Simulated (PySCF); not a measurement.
# Geometry relaxation of CH$_{3}$F$_{2}$NS

- system: CH$_{3}$F$_{2}$NS
- method: PBE0-D3(BJ)/def2-SVPD geometry optimisation, gas phase (PySCF 2.14.0)

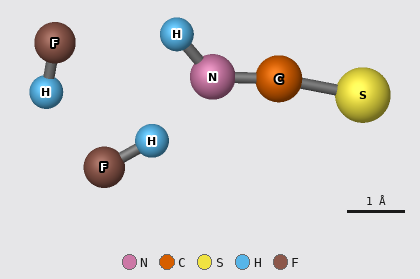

Fig. 1: The structure as given in the input (ball-and-stick view, seen at a tilt). Bond lengths as drawn: C–N 1.18 Å, C–S 1.54 Å, F–H 0.94 to 0.97 Å and H–N 1.03 Å.

Input
```
{"job": {"xc": "PBE0", "basis": "def2-SVPD", "d3": "d3bj", "grid": 2, "kind": "geom", "shake": 0.01}, "charge": 0, "multiplicity": 1, "parts": [{"atoms": "0-3", "charge": 0, "multiplicity": 1}, {"atoms": "4-5", "charge": 0, "multiplicity": 1}, {"atoms": "6-7", "charge": 0, "multiplicity": 1}]}
N      0.018650    -0.387991     0.276035
C      0.751460    -1.229179    -0.104312
S      1.492291    -2.458481    -0.654086
H      0.198166     0.541018     0.686778
F     -1.324709     1.962061     1.302474
H     -2.116807     1.512851     1.077024
F     -2.504260    -0.059630     0.348217
H     -1.582904    -0.352324     0.227868
```

The first line tells a small driver script what to run in PySCF; the rest is the geometry in Å.

Machine: 1 CPU thread, shared host.

Launch command:
```bash
OMP_NUM_THREADS=1 python <driver script> task.json out
```

The program's output
```
step   0  E = -691.78593499  max force = 0.069019
step   1  E = -691.79096409  max force = 0.004049
step   2  E = -691.79119822  max force = 0.004126
step   3  E = -691.79165382  max force = 0.001408
step   4  E = -691.79172194  max force = 0.000845
step   5  E = -691.79177876  max force = 0.000835
step   6  E = -691.79190427  max force = 0.001431
step   7  E = -691.79192285  max force = 0.001210
step   8  E = -691.79192967  max force = 0.000589
step   9  E = -691.79193128  max force = 0.000262
optimisation converged
```

Trajectory as extended XYZ (Å, eV, eV/Å), 10 frames, from step=0 to step=9
```
8
Properties=species:S:1:pos:R:3:forces:R:3 step=0 energy=-18824.45412
N     0.0186   -0.3880    0.2760   -1.8649   3.5491   1.5510
C     0.7515   -1.2292   -0.1043    1.2334  -1.9695  -0.8726
S     1.4923   -2.4585   -0.6541    0.9528  -1.0733  -0.4849
H     0.1982    0.5410    0.6868   -0.1834  -0.4906  -0.1979
F    -1.3247    1.9621    1.3025   -0.1011   0.1949   0.0806
H    -2.1168    1.5129    1.0770    0.3410  -0.1866  -0.0734
F    -2.5043   -0.0596    0.3482    0.2838  -0.2584  -0.1406
H    -1.5829   -0.3523    0.2279   -0.6615   0.2344   0.1378
8
Properties=species:S:1:pos:R:3:forces:R:3 step=1 energy=-18824.59097
N     0.0092   -0.3392    0.2957   -0.2082  -0.1675  -0.0805
C     0.7266   -1.2325   -0.1048    0.1541   0.0497   0.0203
S     1.5516   -2.4370   -0.6456    0.0223  -0.0775  -0.0320
H     0.2301    0.5635    0.6971    0.1174   0.2018   0.1006
F    -1.4106    2.0594    1.3460    0.0785  -0.1787  -0.0846
H    -1.9570    1.3721    1.0107   -0.1756   0.1539   0.0675
F    -2.5474   -0.0573    0.3378    0.0543   0.0632   0.0406
H    -1.6420   -0.3560    0.2421   -0.0429  -0.0449  -0.0320
8
Properties=species:S:1:pos:R:3:forces:R:3 step=2 energy=-18824.59734
N     0.0238   -0.3395    0.2972    0.0147  -0.1190  -0.0666
C     0.7470   -1.2296   -0.1029    0.0348   0.1078   0.0482
S     1.5670   -2.4377   -0.6464    0.0458  -0.0765  -0.0319
H     0.2504    0.5670    0.7013   -0.0715  -0.0031   0.0075
F    -1.3599    1.9967    1.3167    0.0213   0.1331   0.0569
H    -2.0477    1.4245    1.0330    0.1223  -0.0792  -0.0294
F    -2.5330   -0.0268    0.3564   -0.1420  -0.1753  -0.0840
H    -1.6518   -0.3790    0.2270   -0.0255   0.2122   0.0994
8
Properties=species:S:1:pos:R:3:forces:R:3 step=3 energy=-18824.60974
N     0.0244   -0.3553    0.2900   -0.0522   0.0724   0.0173
C     0.7622   -1.2354   -0.1056   -0.0115   0.0338   0.0138
S     1.5905   -2.4398   -0.6474    0.0365  -0.0142  -0.0039
H     0.2336    0.5560    0.6968    0.0002  -0.0692  -0.0207
F    -1.3547    2.0067    1.3200   -0.0216  -0.0196  -0.0122
H    -2.0322    1.4232    1.0338    0.0533   0.0007   0.0027
F    -2.5627   -0.0563    0.3429    0.0584   0.0256   0.0139
H    -1.6540   -0.3408    0.2442   -0.0631  -0.0295  -0.0108
8
Properties=species:S:1:pos:R:3:forces:R:3 step=4 energy=-18824.61159
N     0.0121   -0.3561    0.2886   -0.0435  -0.0065  -0.0135
C     0.7577   -1.2309   -0.1044    0.0255  -0.0117  -0.0069
S     1.5992   -2.4283   -0.6429    0.0129   0.0132   0.0082
H     0.2194    0.5538    0.6952    0.0101   0.0142   0.0153
F    -1.3564    2.0132    1.3219    0.0343  -0.0055  -0.0026
H    -2.0141    1.4113    1.0292   -0.0134  -0.0064  -0.0048
F    -2.5608   -0.0458    0.3476   -0.0177   0.0155   0.0108
H    -1.6612   -0.3523    0.2408   -0.0083  -0.0128  -0.0066
8
Properties=species:S:1:pos:R:3:forces:R:3 step=5 energy=-18824.61314
N     0.0016   -0.3612    0.2854   -0.0175  -0.0252  -0.0213
C     0.7611   -1.2263   -0.1032    0.0177  -0.0248  -0.0127
S     1.6220   -2.4123   -0.6368    0.0050   0.0240   0.0127
H     0.2023    0.5497    0.6937    0.0011   0.0295   0.0213
F    -1.3436    2.0074    1.3184    0.0430   0.0058   0.0025
H    -2.0058    1.4092    1.0281   -0.0193  -0.0089  -0.0052
F    -2.5678   -0.0374    0.3536   -0.0331   0.0001   0.0018
H    -1.6746   -0.3586    0.2381    0.0031  -0.0005   0.0008
8
Properties=species:S:1:pos:R:3:forces:R:3 step=6 energy=-18824.61655
N    -0.0372   -0.3836    0.2712    0.0736  -0.0423  -0.0222
C     0.7747   -1.2092   -0.0997   -0.0364  -0.0256  -0.0114
S     1.7119   -2.3465   -0.6117   -0.0070   0.0298   0.0147
H     0.1321    0.5327    0.6866   -0.0235   0.0338   0.0176
F    -1.2849    1.9820    1.3026    0.0184   0.0038   0.0029
H    -1.9781    1.4101    1.0288   -0.0038   0.0031  -0.0009
F    -2.6003   -0.0169    0.3700   -0.0349  -0.0158  -0.0049
H    -1.7257   -0.3762    0.2332    0.0136   0.0132   0.0042
8
Properties=species:S:1:pos:R:3:forces:R:3 step=7 energy=-18824.61706
N    -0.0432   -0.3886    0.2680    0.0622  -0.0208  -0.0136
C     0.7781   -1.2063   -0.0990   -0.0446   0.0015   0.0011
S     1.7323   -2.3316   -0.6052    0.0013   0.0084   0.0053
H     0.1152    0.5299    0.6852   -0.0206   0.0101   0.0065
F    -1.2689    1.9744    1.2989    0.0053   0.0007  -0.0008
H    -1.9726    1.4134    1.0292    0.0011   0.0023   0.0022
F    -2.6105   -0.0162    0.3733   -0.0032  -0.0101  -0.0062
H    -1.7375   -0.3777    0.2319   -0.0016   0.0078   0.0055
8
Properties=species:S:1:pos:R:3:forces:R:3 step=8 energy=-18824.61724
N    -0.0440   -0.3891    0.2667    0.0303  -0.0025  -0.0028
C     0.7782   -1.2059   -0.0988   -0.0284   0.0161   0.0073
S     1.7375   -2.3278   -0.6024    0.0054  -0.0069  -0.0014
H     0.1072    0.5307    0.6846   -0.0103  -0.0045  -0.0012
F    -1.2622    1.9714    1.2966   -0.0006  -0.0012  -0.0004
H    -1.9714    1.4157    1.0307    0.0024   0.0006  -0.0007
F    -2.6139   -0.0177    0.3724    0.0044  -0.0010   0.0011
H    -1.7403   -0.3777    0.2329   -0.0032  -0.0006  -0.0019
8
Properties=species:S:1:pos:R:3:forces:R:3 step=9 energy=-18824.61729
N    -0.0428   -0.3876    0.2671    0.0083   0.0017  -0.0023
C     0.7774   -1.2058   -0.0983   -0.0111   0.0135   0.0060
S     1.7355   -2.3291   -0.6016    0.0038  -0.0083  -0.0021
H     0.1056    0.5326    0.6848   -0.0036  -0.0045  -0.0005
F    -1.2614    1.9711    1.2966   -0.0008  -0.0013  -0.0017
H    -1.9710    1.4161    1.0304    0.0013  -0.0007   0.0006
F    -2.6138   -0.0189    0.3726    0.0067   0.0013  -0.0003
H    -1.7399   -0.3778    0.2321   -0.0045  -0.0017   0.0003
```

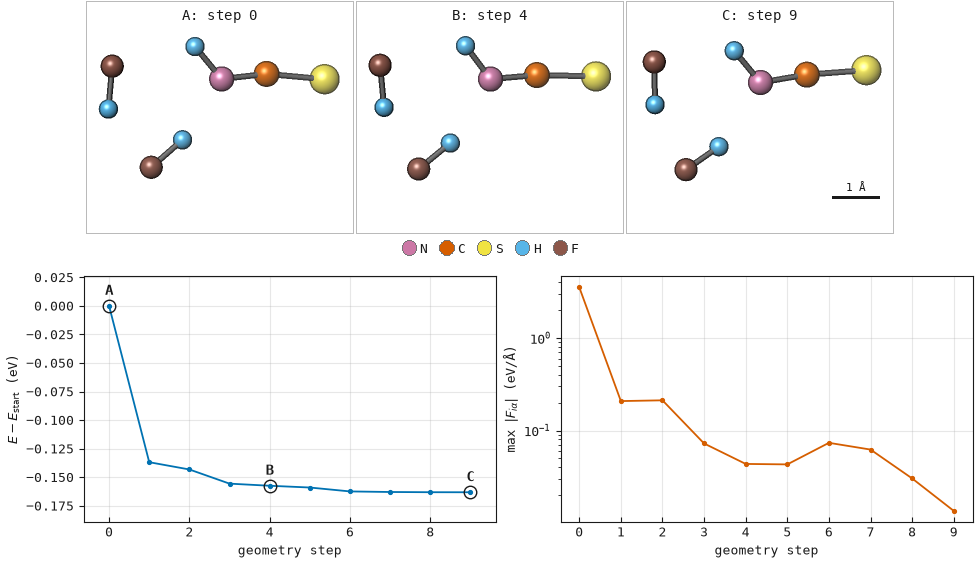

Fig. 2: Frames of the relaxation (ball-and-stick view, seen at a tilt) above the curves, on which the letters mark them (steps are counted from 0).

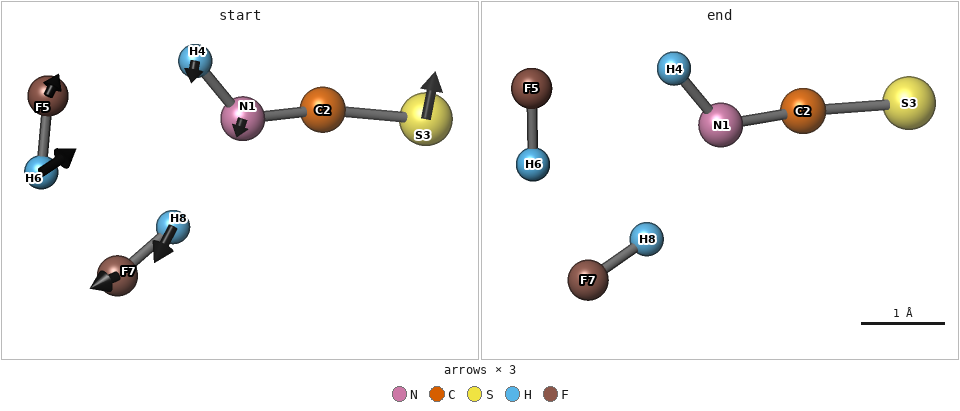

Fig. 3: Before (left) and after (right) the relaxation, at one scale (ball-and-stick view, seen at a tilt). The black arrows give the displacements, magnified 3 times. Over 9 geometry steps the energy falls by 0.163 eV. The largest force component goes from 3.5 to 0.013 eV/Å. The atom that moves furthest after the best rigid fit is S3 (0.20 Å). By element the largest moves are S 0.20 Å, H 0.19 Å, F 0.14 Å, N 0.08 Å, C 0.02 Å. Among the contacts that change: N1–C2 1.179 → 1.215 Å, C2–S3 1.537 → 1.560 Å, F7–H8 0.974 → 0.955 Å, N1–H4 1.032 → 1.021 Å. Among the angles that change: N1–C2–S3 170.4° → 175.4°, C2–N1–H4 131.5° → 129.2°. (Atoms are counted from 1 in the order of the input.)

Key numbers

```json
{"quantity": "outcome", "value": "converged"}
{"quantity": "total energy", "value": "−691.791931 hartree"}
{"quantity": "dipole moment", "value": "2.05 D"}
{"quantity": "point group", "value": "Cs"}
{"quantity": "wall time", "value": "82 s"}
{"quantity": "peak memory", "value": "0.56 GiB"}
```

Hardware used: one thread of Arm Neoverse V1. The machine was shared with other jobs.
